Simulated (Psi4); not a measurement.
# A workflow on SnH2Cl2 (SMILES [Cl][SnH2][Cl]), part 2 of 2

Psi4 1.11. Earlier steps stand in the parts before.

## (6) The doublet anion: a geometry optimisation at UPBE0/def2-TZVPD (density fitting, core potential) (run 5)

cl2h2sn.xyz

```xyz
5
Cl2H2Sn
Cl    -1.795143    -0.329101     1.210526
Sn     0.191332    -0.102380     0.038328
Cl    -0.246598     1.296468    -1.756925
H      0.596330    -1.625606    -0.584753
H      1.296585     0.690871     1.049636
```

run.py

```python
import psi4

psi4.set_memory('1600 MB')
psi4.set_num_threads(1)
psi4.set_output_file('output.dat', False)

with open('cl2h2sn.xyz') as f:
    atoms = ''.join(f.readlines()[2:])
geom = psi4.geometry('-1 2\n' + atoms + 'symmetry c1')

options = {'reference': 'uks', 'geom_maxiter': 50}
psi4.set_options(options)

E = psi4.optimize('pbe0/def2-TZVPD', molecule=geom)
print(f'pbe0/def2-TZVPD energy: {E:.10f} Eh')
geom.save_xyz_file('final.xyz', False)
for k, v in sorted(psi4.core.scalar_variables().items()):
    print(f'{k:45s} {v:18.10f}')
```

Run with:

```bash
python run.py
```

output.dat:

```text
[...]
    !!!  WARNING: ECP capability is in beta. Please check occupations closely.  !!!
[...]
  Running in c1 symmetry.
[...]
  Nuclear repulsion =  236.843914767714296
[...]
  Multiplicity = 2
[...]
  Nalpha       = 30
  Nbeta        = 29
[...]
    Number of basis functions: 166
[...]
   @DF-UKS iter   1: -1135.22338897246891   -7.00824e-01   5.84537e-03 DIIS/ADIIS
[...]
    !!!  WARNING: ECP capability is in beta. Please check occupations closely.  !!!
[...]
   @DF-UKS iter   7: -1135.76064683380400   -1.22782e-11   3.94644e-09 DIIS
[...]
   @S^2 Observed:                7.527413302E-01
[...]
    Orbital Energies [Eh]
    ---------------------
    Alpha Occupied:
       1A   -101.496748     2A   -101.496745     3A     -9.322516
       4A     -9.322509     5A     -7.054385     6A     -7.054382
       7A     -7.050094     8A     -7.050092     9A     -7.049757
      10A     -7.049755    11A     -4.989842    12A     -3.323643
      13A     -3.321681    14A     -3.319194    15A     -0.890109
      16A     -0.886754    17A     -0.885971    18A     -0.883965
      19A     -0.882582    20A     -0.627257    21A     -0.626514
      22A     -0.355081    23A     -0.202057    24A     -0.194744
      25A     -0.178362    26A     -0.150422    27A     -0.148793
      28A     -0.141850    29A     -0.135667    30A     -0.048086
    Alpha Virtual:
[...]
  @DF-UKS Final Energy: -1135.76064683380400
   => Energetics <=
    Nuclear Repulsion Energy =            208.5092329172065320
    One-Electron Energy =               -2076.3144260101153122
    Two-Electron Energy =                 788.9994208181827844
    DFT Exchange-Correlation Energy =     -56.9548745590781920
    Empirical Dispersion Energy =           0.0000000000000000
    VV10 Nonlocal Energy =                  0.0000000000000000
    Total Energy =                      -1135.7606468338040031
[...]
 Multipole Moments:
 ------------------------------------------------------------------------------------
     Multipole            Electronic (a.u.)      Nuclear  (a.u.)        Total (a.u.)
 ------------------------------------------------------------------------------------
 L = 1.  Multiply by 2.5417464519 to convert [e a0] to [Debye]
 Dipole X            :          6.8265139           -6.6619973            0.1645166
 Dipole Y            :         -3.2980483            3.2186349           -0.0794133
 Dipole Z            :          1.7555358           -1.7132188            0.0423170
 Magnitude           :                                                    0.1875177
[...]
  -Total Gradient:
     Atom            X                  Y                   Z
    ------   -----------------  -----------------  -----------------
       1        0.000009952315    -0.000008775831     0.000006319135
       2        0.000046595279     0.000122138235     0.000090339722
       3        0.000013707642    -0.000004995384    -0.000000647780
       4        0.000044702745    -0.000095876399    -0.000029186691
       5       -0.000018441113    -0.000058977157    -0.000041924856
[...]
    Final optimized geometry and variables:
    Molecular point group: c1
    Full point group: C1
    Geometry (in Angstrom), charge = -1, multiplicity = 2:
    CL          -1.303411646641    -0.990297055981     1.961878985642
    SN           0.126341730246    -0.061051128426     0.032484891851
    CL           0.810335529519     1.228580023168    -2.088649648900
    H            0.704948030371    -1.606371230269    -0.512096352509
    H            1.372450743674     0.601913875530     1.045933653617
[...]
```

On the terminal:

```text
Optimizer: Optimization complete!
pbe0/def2-TZVPD energy: -1135.7606468338 Eh
CURRENT ENERGY                                  -1135.7606468338
CURRENT REFERENCE ENERGY                        -1135.7606468338
DD SOLVATION ENERGY                                 0.0000000000
DFT FUNCTIONAL TOTAL ENERGY                     -1135.7606468338
DFT TOTAL ENERGY                                -1135.7606468338
DFT VV10 ENERGY                                     0.0000000000
DFT XC ENERGY                                     -56.9548745591
GRID ELECTRONS ALPHA                               30.0000022378
GRID ELECTRONS BETA                                28.9999993056
GRID ELECTRONS TOTAL                               59.0000015434
NUCLEAR REPULSION ENERGY                          208.5092329172
ONE-ELECTRON ENERGY                             -2076.3144260101
OPTIMIZATION ITERATIONS                            12.0000000000
PCM POLARIZATION ENERGY                             0.0000000000
PE ENERGY                                           0.0000000000
SCF ITERATION ENERGY                            -1135.7606468338
SCF ITERATIONS                                      7.0000000000
SCF TOTAL ENERGY                                -1135.7606468338
TWO-ELECTRON ENERGY                               788.9994208182
XC GRID RADIAL POINTS                              75.0000000000
XC GRID SPHERICAL POINTS                          302.0000000000
XC GRID TOTAL POINTS                           109562.0000000000
```

Run time: 5.3 min. Hardware: 1 thread of AMD EPYC 7R43 (Zen 3), shared host; peak memory 0.89 GiB.

Steps, from the record of the run:

```
step  energy from the first frame kept (eV)  largest force (eV/Å)
   0                                 0.0000                2.6589
   1                                -0.7416                1.0500
   2                                -1.0022                0.5606
   3                                -1.1324                0.5697
   4                                -1.2529                0.6239
   5                                -1.3449                0.4829
   6                                -1.4655                0.1369
   7                                -1.4747                0.1640
   8                                -1.4792                0.0769
   9                                -1.4809                0.0104
  10                                -1.4811                0.0071
  11                                -1.4816                0.0082
```

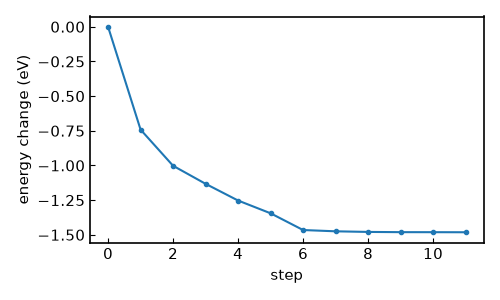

Energy along the run.

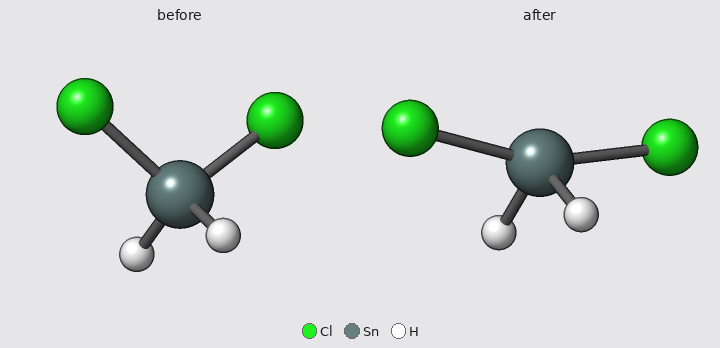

Before and after, at one scale.

After the run. Bond lengths: Cl1–Sn2 2.575 Å, Sn2–Cl3 2.575 Å, Sn2–H4 1.738 Å, Sn2–H5 1.738 Å. Angles: Cl1–Sn2–Cl3 161.0°, Cl1–Sn2–H4 95.7°, Cl1–Sn2–H5 95.7°, Cl3–Sn2–H4 95.7°, Cl3–Sn2–H5 95.7°, H4–Sn2–H5 106.5°.

## (7) Summary of results

The summary covers parts 1 to 2.

| quantity | value |
| --- | --- |
| run 1, PBE0/def2-TZVPD: total energy at the end | -1135.71003 Eh |
| run 1, PBE0/def2-TZVPD: dipole moment | 2.61 D |
| run 1, PBE0/def2-TZVPD: HOMO energy | -8.97 eV |
| run 1, PBE0/def2-TZVPD: LUMO energy | -1.51 eV |
| run 1, PBE0/def2-TZVPD: HOMO–LUMO gap | 7.47 eV |
| doublet cation, run 2: total energy | -1135.30661 Eh |
| doublet cation, run 2: HOMO energy (highest over α and β) | -14.41 eV |
| doublet cation, run 2: LUMO energy (lowest over α and β) | -13.00 eV |
| doublet cation, run 2: ⟨S²⟩ | 0.758 |
| doublet cation, run 3: total energy at the end | -1135.30681 Eh |
| doublet cation, run 3: HOMO energy (highest over α and β) | -14.43 eV |
| doublet cation, run 3: LUMO energy (lowest over α and β) | -12.98 eV |
| doublet cation, run 3: ⟨S²⟩ | 0.759 |
| doublet anion, run 4: total energy | -1135.70620 Eh |
| doublet anion, run 4: HOMO energy (highest over α and β) | 1.61 eV |
| doublet anion, run 4: LUMO energy (lowest over α and β) | 3.16 eV |
| doublet anion, run 4: ⟨S²⟩ | 0.752 |
| doublet anion, run 5: total energy at the end | -1135.76065 Eh |
| doublet anion, run 5: HOMO energy (highest over α and β) | -1.31 eV |
| doublet anion, run 5: LUMO energy (lowest over α and β) | 1.28 eV |
| doublet anion, run 5: ⟨S²⟩ | 0.753 |
| adiabatic electron affinity (to the doublet anion, no zero-point term) | 1.377 eV |
| adiabatic ionisation energy (to the doublet cation, no zero-point term) | 10.972 eV |

In words: The adiabatic electron affinity (to the doublet anion, no zero-point term) is 1.38 eV (32 kcal/mol). The adiabatic ionisation energy (to the doublet cation, no zero-point term) is 10.97 eV (253 kcal/mol). The optimisation (run 1, PBE0/def2-TZVPD) took 4 steps and changed the energy by -0.000 eV. The optimisation (doublet cation, run 3) took 6 steps and changed the energy by -0.005 eV. The HOMO (doublet anion, run 4) lies at positive energy, 1.61 eV; only total energies tell whether the electron is bound. The optimisation (doublet anion, run 5) took 12 steps and changed the energy by -1.482 eV.
